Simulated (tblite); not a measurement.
# C5H14BNO: geometry relaxation (part 1 of 3)

System: C5H14BNO.
Method: GFN2-xTB geometry optimisation, gas phase (tblite 0.8.0).

It belongs to a series of runs on one base structure; here: H on C replaced by OH.

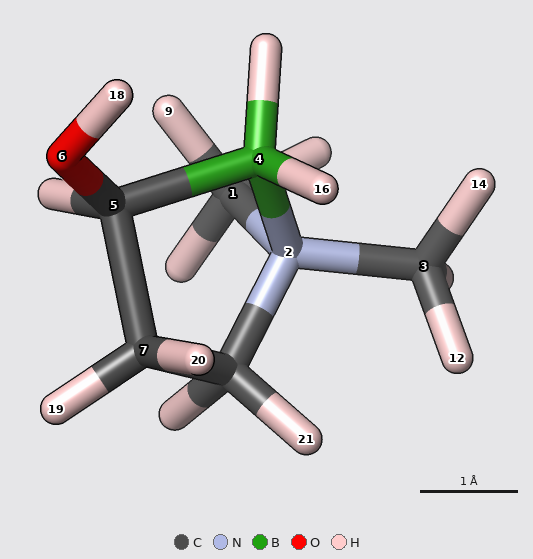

Figure 1. The starting structure (stick view, seen at a tilt; atoms are numbered from 1 in the order of the input).

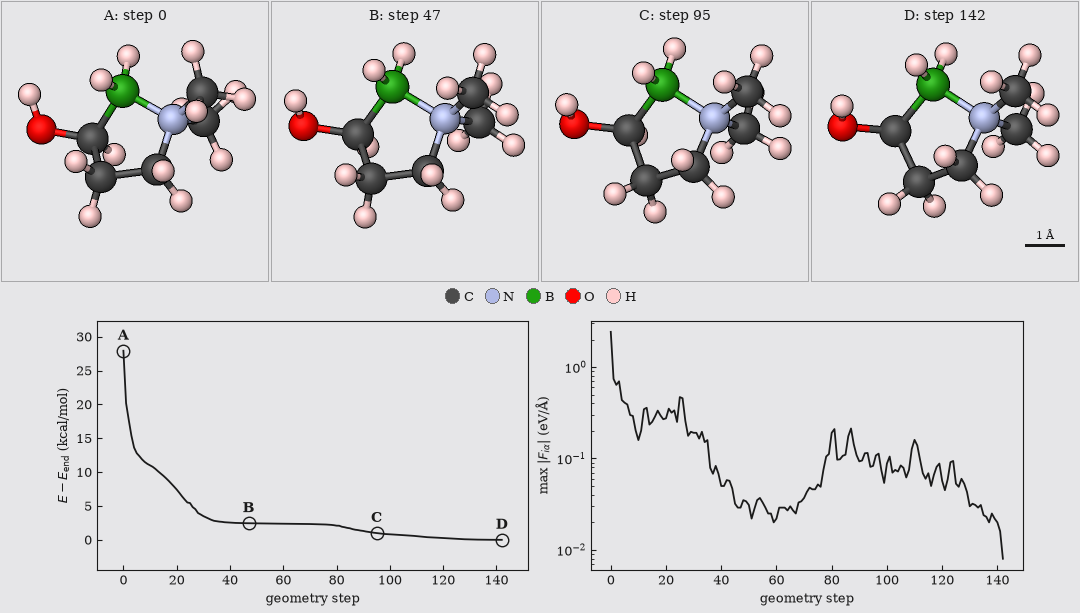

Figure 2. Frames of the relaxation (ball-and-stick view, seen at a tilt) above the curves, on which the letters mark them (steps are counted from 0).

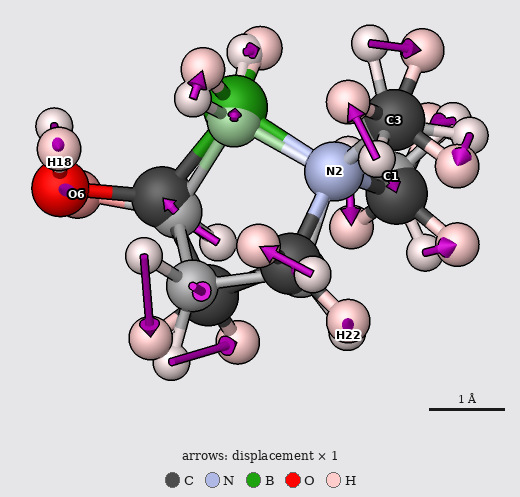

Figure 3. Start (faint) and end (solid) with the displacements as pink arrows, at true length (ball-and-stick view, seen at a tilt). The two geometries are laid on each other by the best rigid fit. The atom that moves furthest after the best rigid fit is H19 (1.43 Å). By element the largest moves are H 1.43 Å, O 0.73 Å, C 0.61 Å, B 0.20 Å, N 0.05 Å. Distances before and after: N2–B4 1.544 → 1.643 Å, C5–O6 1.366 → 1.427 Å, C1–H10 1.133 → 1.088 Å, N2–C8 1.432 → 1.470 Å. Among the angles that change: O6–C5–H17 114.9° → 103.6°, B4–C5–C7 96.6° → 105.5°, C5–O6–H18 115.6° → 107.7°. After 142 geometry steps the energy has fallen by 27.9 kcal/mol. Largest force component: 2.4 eV/Å at the start, 0.008 eV/Å at the end. (Atoms are counted from 1 in the order of the input.)

The input that produced these results follows, with the program's output.

**Input file**
```
{"job": {"kind": "relax", "xc": "GFN2-xTB", "basis": "xTB"}, "charge": 0, "multiplicity": 1}
C     -1.349600    -1.147100     0.269600
N     -0.701000     0.134100    -0.011300
C     -1.683800     1.157100     0.103500
B      0.428600     0.286100     1.030100
C      1.527800    -0.625500     0.301800
O      2.773100    -0.545300     0.857500
C      1.443700     0.059100    -1.073800
C     -0.035600     0.152000    -1.279700
H     -0.787000    -1.765600     0.993000
H     -2.341300    -0.907300     0.762300
H     -1.542800    -1.714500    -0.667500
H     -1.508600     1.926800    -0.680600
H     -2.676600     0.690500    -0.158200
H     -1.697700     1.614900     1.097800
H      0.138100    -0.110500     2.103900
H      0.807000     1.395300     1.011600
H      1.154600    -1.645500     0.148900
H      2.843800     0.011600     1.660300
H      1.977700    -0.497500    -1.846200
H      1.904200     1.068000    -0.903400
H     -0.276400     1.123400    -1.757800
H     -0.408600    -0.640900    -1.962600
```

The first line tells a small driver script what to run in tblite; the rest is the geometry in Å.

Run as:
```bash
OMP_NUM_THREADS=1 python <driver script> task.json out
```

**What the program printed**
```
step      E/eV     max force
  0    -708.43452    2.621
  1    -708.77008    0.990
  2    -708.87690    0.758
  3    -708.97804    0.755
  4    -709.05441    0.494
  5    -709.09067    0.421
  6    -709.10956    0.418
  7    -709.13021    0.342
  8    -709.14669    0.327
  9    -709.15898    0.219
 10    -709.16811    0.205
 11    -709.17786    0.235
 12    -709.19100    0.388
 13    -709.20645    0.429
 14    -709.22094    0.311
 15    -709.23511    0.300
 16    -709.25091    0.325
 17    -709.26771    0.395
 18    -709.28575    0.350
 19    -709.30422    0.271
 20    -709.32326    0.285
 21    -709.34443    0.387
 22    -709.36685    0.390
 23    -709.38720    0.386
 24    -709.40623    0.351
 25    -709.40969    0.498
 26    -709.43584    0.513
 27    -709.44889    0.282
 28    -709.47372    0.246
 29    -709.48307    0.248
 30    -709.49343    0.231
 31    -709.50129    0.215
 32    -709.50964    0.207
 33    -709.51740    0.250
 34    -709.52357    0.164
 35    -709.52624    0.169
 36    -709.52876    0.111
 37    -709.53029    0.081
 38    -709.53276    0.088
 39    -709.53399    0.079
 40    -709.53541    0.067
 41    -709.53626    0.060
 42    -709.53701    0.058
 43    -709.53764    0.060
 44    -709.53819    0.059
 45    -709.53859    0.050
 46    -709.53890    0.035
 47    -709.53920    0.035
 48    -709.53953    0.037
 49    -709.53985    0.036
 50    -709.54010    0.031
 51    -709.54028    0.033
 52    -709.54045    0.036
 53    -709.54065    0.038
 54    -709.54093    0.038
 55    -709.54123    0.035
 56    -709.54147    0.031
 57    -709.54164    0.026
 58    -709.54179    0.026
 59    -709.54194    0.022
 60    -709.54211    0.030
 61    -709.54228    0.037
 62    -709.54245    0.034
 63    -709.54264    0.029
 64    -709.54286    0.030
 65    -709.54306    0.031
 66    -709.54322    0.032
 67    -709.54337    0.032
 68    -709.54355    0.040
 69    -709.54382    0.039
 70    -709.54418    0.045
 71    -709.54462    0.053
 72    -709.54515    0.055
 73    -709.54568    0.057
 74    -709.54619    0.056
 75    -709.54666    0.066
 76    -709.54728    0.053
 77    -709.54819    0.088
 78    -709.54962    0.115
 79    -709.55165    0.116
 80    -709.55460    0.202
 81    -709.55506    0.225
 82    -709.56160    0.116
 83    -709.56461    0.106
 84    -709.56885    0.120
 85    -709.57131    0.140
 86    -709.57686    0.178
 87    -709.58062    0.226
 88    -709.58281    0.197
 89    -709.58613    0.114
 90    -709.58832    0.098
 91    -709.59206    0.115
 92    -709.59489    0.148
 93    -709.59768    0.142
 94    -709.59993    0.089
 95    -709.60203    0.111
 96    -709.60433    0.127
 97    -709.60642    0.124
 98    -709.60795    0.084
 99    -709.60883    0.059
100    -709.60986    0.088
101    -709.61102    0.105
102    -709.61228    0.071
103    -709.61352    0.084
104    -709.61457    0.080
105    -709.61540    0.098
106    -709.61651    0.100
107    -709.61754    0.074
108    -709.61868    0.076
109    -709.62003    0.128
110    -709.62175    0.162
111    -709.62378    0.139
112    -709.62581    0.099
113    -709.62736    0.070
114    -709.62836    0.075
115    -709.62912    0.090
116    -709.62987    0.067
117    -709.63086    0.076
118    -709.63186    0.093
119    -709.63290    0.094
120    -709.63370    0.069
121    -709.63449    0.058
122    -709.63555    0.094
123    -709.63699    0.132
124    -709.63840    0.132
125    -709.63949    0.067
126    -709.64035    0.063
127    -709.64101    0.068
128    -709.64170    0.070
129    -709.64231    0.045
130    -709.64279    0.034
131    -709.64320    0.037
132    -709.64373    0.035
133    -709.64406    0.035
134    -709.64438    0.033
135    -709.64464    0.027
136    -709.64483    0.032
137    -709.64498    0.025
138    -709.64511    0.026
139    -709.64521    0.024
140    -709.64529    0.021
141    -709.64534    0.017
142    -709.64537    0.009
```

**Trajectory as extended XYZ (Å, eV, eV/Å), 22 of the 143 frames kept, from step=0 to step=142**
```
22
Properties=species:S:1:pos:R:3:forces:R:3 step=0 energy=-708.43452
C    -1.3496   -1.1471    0.2696   -1.3660  -0.6580   0.4590
N    -0.7010    0.1341   -0.0113   -0.7090  -1.1180   0.8490
C    -1.6838    1.1571    0.1035   -1.8570   0.9550  -1.0650
B     0.4286    0.2861    1.0301    0.7860  -0.0310   1.1050
C     1.5278   -0.6255    0.3018   -1.2660   0.8430  -0.2650
O     2.7731   -0.5453    0.8575    2.4310  -0.5550   0.8080
C     1.4437    0.0591   -1.0738    1.3050   0.2060   0.3650
C    -0.0356    0.1520   -1.2797   -0.2200   0.6500  -2.3060
H    -0.7870   -1.7656    0.9930   -0.2240   0.3170  -0.6590
H    -2.3413   -0.9073    0.7623    1.0030  -0.7100  -0.4220
H    -1.5428   -1.7145   -0.6675    0.0600   0.2440   0.6500
H    -1.5086    1.9268   -0.6806   -0.1430  -0.0700   0.8600
H    -2.6766    0.6905   -0.1582    0.4980   0.9440   0.3450
H    -1.6977    1.6149    1.0978   -0.0750  -0.2160  -0.3060
H     0.1381   -0.1105    2.1039   -0.3410   0.1040   0.2990
H     0.8070    1.3953    1.0116    0.0570   0.6160   0.2590
H     1.1546   -1.6455    0.1489    0.7120  -0.4210   0.2620
H     2.8438    0.0116    1.6603   -0.6370  -0.3080  -0.6940
H     1.9777   -0.4975   -1.8462   -0.0650   0.2560  -0.0940
H     1.9042    1.0680   -0.9034   -0.2840  -0.8250  -0.6190
H    -0.2764    1.1234   -1.7578    0.1850  -0.4940  -0.1680
H    -0.4086   -0.6409   -1.9626    0.1500   0.2740   0.3360
22
Properties=species:S:1:pos:R:3:forces:R:3 step=7 energy=-709.13021
C    -1.3935   -1.1663    0.2662   -0.1470  -0.1970   0.0230
N    -0.7392    0.1291   -0.0098   -0.2630  -0.1150   0.0400
C    -1.7520    1.1877    0.0726   -0.1480   0.1600   0.0590
B     0.4694    0.3052    1.1032   -0.1290  -0.0200  -0.0050
C     1.5661   -0.6112    0.3194   -0.1260   0.0860  -0.0200
O     2.8741   -0.6205    0.8669    0.0730   0.1190  -0.0290
C     1.4758    0.0434   -1.0704    0.0560   0.0270  -0.0200
C    -0.0324    0.1585   -1.3189    0.0950  -0.0210  -0.1370
H    -0.7799   -1.7740    0.9308    0.0180   0.0680  -0.1830
H    -2.3511   -1.0089    0.7771    0.2550  -0.0220  -0.0990
H    -1.5804   -1.7405   -0.6483   -0.0240   0.1770   0.0780
H    -1.5255    2.0015   -0.6153    0.0130   0.0100   0.1110
H    -2.7583    0.8129   -0.1570    0.2250   0.1260  -0.0680
H    -1.7465    1.5978    1.0803   -0.1020  -0.0550   0.0510
H     0.0862   -0.0799    2.1686    0.0170   0.0740  -0.1500
H     0.7915    1.4594    1.0900   -0.0320  -0.1260   0.1080
H     1.2901   -1.6677    0.2076   -0.0390  -0.0810   0.0000
H     2.8283   -0.0097    1.6024    0.2990   0.1200   0.1160
H     1.9920   -0.4916   -1.8689   -0.0850  -0.1140   0.0530
H     1.9205    1.0393   -1.0007    0.0000  -0.0810  -0.0350
H    -0.2541    1.0995   -1.8287    0.0240  -0.0690   0.0220
H    -0.3917   -0.6448   -1.9682    0.0200  -0.0680   0.0880
22
Properties=species:S:1:pos:R:3:forces:R:3 step=14 energy=-709.22094
C    -1.4106   -1.1697    0.2325    0.0300   0.0380   0.0020
N    -0.7744    0.1346   -0.0244    0.2150   0.0590   0.2170
C    -1.7663    1.2151    0.0895    0.0140   0.0170  -0.0490
B     0.4351    0.3018    1.1124    0.1290  -0.0050   0.0470
C     1.5851   -0.5867    0.3552   -0.1410   0.0550  -0.1020
O     2.9275   -0.5556    0.8496   -0.2150   0.0190  -0.0850
C     1.4635    0.0106   -1.0609    0.0350   0.0770  -0.0590
C    -0.0441    0.1402   -1.3253    0.0780  -0.0340   0.0940
H    -0.7309   -1.7863    0.8119   -0.0260  -0.0870  -0.0540
H    -2.3250   -1.0467    0.8089    0.0370   0.0600   0.0440
H    -1.6469   -1.6947   -0.6927   -0.1380   0.0570  -0.0630
H    -1.4817    2.0746   -0.5132    0.1330   0.0090   0.0440
H    -2.7603    0.9004   -0.2336    0.0270  -0.0870  -0.1070
H    -1.8300    1.5523    1.1239    0.0250  -0.1560  -0.0040
H     0.0266   -0.0862    2.1601   -0.0170  -0.0670  -0.0500
H     0.7587    1.4474    1.1510   -0.0630   0.0520  -0.0410
H     1.3289   -1.6524    0.2448    0.1090  -0.0340   0.2350
H     2.9786    0.0500    1.5959   -0.1480   0.0340  -0.1430
H     1.9491   -0.5820   -1.8386   -0.0170  -0.0650   0.0700
H     1.9374    0.9897   -1.0539    0.0210   0.1000  -0.0060
H    -0.2540    1.0722   -1.8623   -0.0260  -0.2250   0.0410
H    -0.3768   -0.7093   -1.9316   -0.0630   0.1840  -0.0330
22
Properties=species:S:1:pos:R:3:forces:R:3 step=20 energy=-709.32326
C    -1.4217   -1.1558    0.1995    0.0280   0.0580   0.0100
N    -0.7611    0.1365   -0.0053    0.2100   0.0680  -0.0460
C    -1.7428    1.2207    0.0949    0.0770  -0.0850   0.0340
B     0.4243    0.3118    1.1487   -0.0260  -0.0650  -0.1990
C     1.5860   -0.5460    0.3864    0.1330  -0.0870   0.0400
O     2.9505   -0.4656    0.7942    0.0390   0.0330   0.1420
C     1.4544   -0.0191   -1.0546   -0.0880  -0.1220   0.0130
C    -0.0436    0.1166   -1.3040   -0.0990   0.0120  -0.1370
H    -0.7061   -1.8511    0.6262   -0.0680  -0.0910  -0.0330
H    -2.2560   -1.0386    0.8788   -0.0740  -0.0380   0.2270
H    -1.7896   -1.5590   -0.7445   -0.1710  -0.0130   0.0130
H    -1.3497    2.1366   -0.3510   -0.0400  -0.1490   0.0850
H    -2.6847    0.9445   -0.3873    0.0610   0.1030  -0.0900
H    -1.9205    1.4100    1.1538   -0.0850   0.0030  -0.0750
H    -0.0359   -0.1509    2.1417    0.1590   0.1120   0.1040
H     0.6979    1.4715    1.1888   -0.0270  -0.0460   0.1230
H     1.3856   -1.6306    0.3859   -0.0850   0.0510  -0.0960
H     3.0341    0.1697    1.5068   -0.1010   0.1610   0.0280
H     1.9010   -0.7113   -1.7687    0.1190   0.1620  -0.0760
H     1.9570    0.9511   -1.1133   -0.0350  -0.1870  -0.0220
H    -0.2878    1.0034   -1.8825    0.0670   0.2750   0.0360
H    -0.4018   -0.7248   -1.8951    0.0060  -0.1550  -0.0820
22
Properties=species:S:1:pos:R:3:forces:R:3 step=27 energy=-709.44889
C    -1.4523   -1.1453    0.1920   -0.0720  -0.0930   0.0270
N    -0.7334    0.1150   -0.0011   -0.2580  -0.0470  -0.1030
C    -1.7057    1.1964    0.0935   -0.0610   0.0870  -0.0340
B     0.4314    0.3005    1.1496   -0.1810   0.0200   0.0390
C     1.6034   -0.5355    0.3993    0.0280  -0.0260   0.0510
O     2.9524   -0.3771    0.8235    0.0630  -0.0110   0.0660
C     1.4474   -0.0838   -1.0684    0.1310   0.0410   0.0420
C    -0.0485    0.0900   -1.3220    0.0750  -0.0500   0.1000
H    -0.7547   -1.9415    0.4283    0.0740  -0.0310  -0.0410
H    -2.1571   -1.0535    1.0162    0.0710   0.0070   0.0560
H    -2.0070   -1.4134   -0.7132   -0.0670   0.0180   0.0920
H    -1.2354    2.1373   -0.1664    0.0690   0.1310  -0.0230
H    -2.5617    1.0277   -0.5649   -0.0120  -0.0060  -0.0180
H    -2.0439    1.2681    1.1253   -0.0660  -0.0050  -0.0180
H     0.0067   -0.1546    2.1589    0.0110  -0.1420   0.0630
H     0.6425    1.4672    1.2647    0.1750   0.0240  -0.1570
H     1.4208   -1.6161    0.4728    0.0400  -0.0810  -0.1650
H     2.9973    0.3697    1.4238   -0.0490   0.1230  -0.0100
H     1.9201   -0.7699   -1.7684   -0.0860  -0.1200  -0.0620
H     1.9635    0.8678   -1.1675    0.0510   0.1580   0.0270
H    -0.2656    1.0175   -1.8620    0.0760  -0.1140   0.0680
H    -0.4306   -0.7472   -1.9148   -0.0100   0.1190  -0.0010
22
Properties=species:S:1:pos:R:3:forces:R:3 step=34 energy=-709.52357
C    -1.4852   -1.1519    0.2024   -0.0110  -0.0270   0.0150
N    -0.7473    0.0964    0.0041   -0.1510   0.0120  -0.0610
C    -1.6997    1.1996    0.0736   -0.0530   0.0890   0.0040
B     0.4133    0.2657    1.1499    0.1300  -0.0150   0.0990
C     1.6188   -0.5464    0.4186   -0.0380  -0.0350  -0.0790
O     2.9355   -0.3154    0.9044   -0.0350  -0.0770  -0.0480
C     1.4660   -0.1031   -1.0530    0.0040  -0.0330  -0.0700
C    -0.0339    0.0748   -1.3004   -0.0200   0.0470  -0.0050
H    -0.7903   -1.9838    0.2712    0.0290   0.0090  -0.0130
H    -2.0513   -1.0948    1.1310    0.0800  -0.0250   0.0120
H    -2.1879   -1.3341   -0.6177    0.0420   0.0480   0.0000
H    -1.1778    2.1429   -0.0589    0.0260   0.0340  -0.0100
H    -2.4858    1.1150   -0.6826    0.0320  -0.0700  -0.0220
H    -2.1575    1.2056    1.0604   -0.0110   0.0240   0.0200
H     0.0353   -0.2033    2.1740   -0.0840   0.0470  -0.0340
H     0.6778    1.4318    1.2251   -0.0330  -0.0680   0.0160
H     1.4957   -1.6361    0.4536    0.0510  -0.0360   0.0530
H     2.9336    0.5407    1.3383    0.0060   0.1010   0.0080
H     1.8914   -0.8172   -1.7559    0.0770  -0.0560  -0.0260
H     1.9887    0.8454   -1.1914   -0.0080  -0.0260   0.0790
H    -0.2115    1.0150   -1.8226   -0.0740   0.0430  -0.0010
H    -0.4385   -0.7275   -1.9250    0.0420   0.0130   0.0610
22
Properties=species:S:1:pos:R:3:forces:R:3 step=41 energy=-709.53626
C    -1.4871   -1.1484    0.2014    0.0190  -0.0090   0.0070
N    -0.7524    0.1013    0.0067   -0.0140  -0.0040  -0.0250
C    -1.7012    1.2093    0.0704    0.0100   0.0070  -0.0060
B     0.4112    0.2486    1.1548    0.0290   0.0130   0.0430
C     1.6198   -0.5609    0.4223   -0.0240   0.0040   0.0130
O     2.9293   -0.2913    0.9105   -0.0010  -0.0110  -0.0320
C     1.4649   -0.1215   -1.0529   -0.0170  -0.0010   0.0310
C    -0.0352    0.0810   -1.2966    0.0060  -0.0320  -0.0040
H    -0.7931   -1.9835    0.2081    0.0400  -0.0040  -0.0310
H    -1.9941   -1.1235    1.1637    0.0030   0.0020  -0.0040
H    -2.2294   -1.2955   -0.5891    0.0120   0.0100   0.0060
H    -1.1653    2.1504   -0.0238   -0.0150   0.0150  -0.0200
H    -2.4526    1.1337   -0.7208   -0.0090  -0.0050   0.0080
H    -2.1982    1.2000    1.0387    0.0100   0.0040  -0.0040
H     0.0071   -0.2083    2.1732   -0.0100   0.0050  -0.0130
H     0.6798    1.4115    1.2311    0.0050  -0.0140   0.0300
H     1.5379   -1.6539    0.4755   -0.0260   0.0090   0.0030
H     2.9176    0.5934    1.2876    0.0020   0.0220  -0.0170
H     1.8942   -0.8428   -1.7508   -0.0430   0.0400   0.0060
H     1.9976    0.8225   -1.1801    0.0070  -0.0200   0.0210
H    -0.2240    1.0226   -1.8171    0.0500  -0.0300   0.0140
H    -0.4372   -0.7254   -1.9136   -0.0340   0.0010  -0.0260
22
Properties=species:S:1:pos:R:3:forces:R:3 step=47 energy=-709.53920
C    -1.4800   -1.1492    0.2003    0.0100   0.0260  -0.0090
N    -0.7527    0.1049    0.0067    0.0160  -0.0030  -0.0090
C    -1.7019    1.2129    0.0678    0.0140  -0.0250   0.0000
B     0.4116    0.2485    1.1618   -0.0250   0.0120   0.0020
C     1.6166   -0.5645    0.4271   -0.0160  -0.0020   0.0140
O     2.9301   -0.2890    0.9018   -0.0110  -0.0070   0.0100
C     1.4589   -0.1273   -1.0470    0.0110  -0.0090  -0.0010
C    -0.0381    0.0773   -1.2963    0.0210   0.0170   0.0000
H    -0.7781   -1.9788    0.1900   -0.0100   0.0110   0.0000
H    -1.9810   -1.1318    1.1655    0.0130  -0.0210   0.0020
H    -2.2268   -1.2896   -0.5867   -0.0050  -0.0170   0.0020
H    -1.1708    2.1561   -0.0300    0.0100   0.0030  -0.0190
H    -2.4537    1.1332   -0.7213   -0.0290  -0.0060  -0.0180
H    -2.1977    1.2049    1.0357   -0.0050   0.0030   0.0280
H    -0.0071   -0.2078    2.1741    0.0170  -0.0140  -0.0010
H     0.6827    1.4094    1.2483    0.0030  -0.0020   0.0000
H     1.5344   -1.6570    0.4851   -0.0070   0.0080   0.0110
H     2.9194    0.6009    1.2682    0.0080  -0.0060  -0.0210
H     1.8858   -0.8417   -1.7509    0.0020  -0.0270   0.0030
H     1.9981    0.8137   -1.1668   -0.0210   0.0130  -0.0060
H    -0.2137    1.0194   -1.8173    0.0020   0.0160  -0.0070
H    -0.4465   -0.7252   -1.9171    0.0020   0.0270   0.0180
```

Timing: the GFN2-xTB geometry optimisation behind this (22 atoms in its input) took 2.2 s of wall time on one thread of Intel Xeon at 2.7 GHz, with a peak memory of 0.18 GiB. The host was shared, so the time is rough.
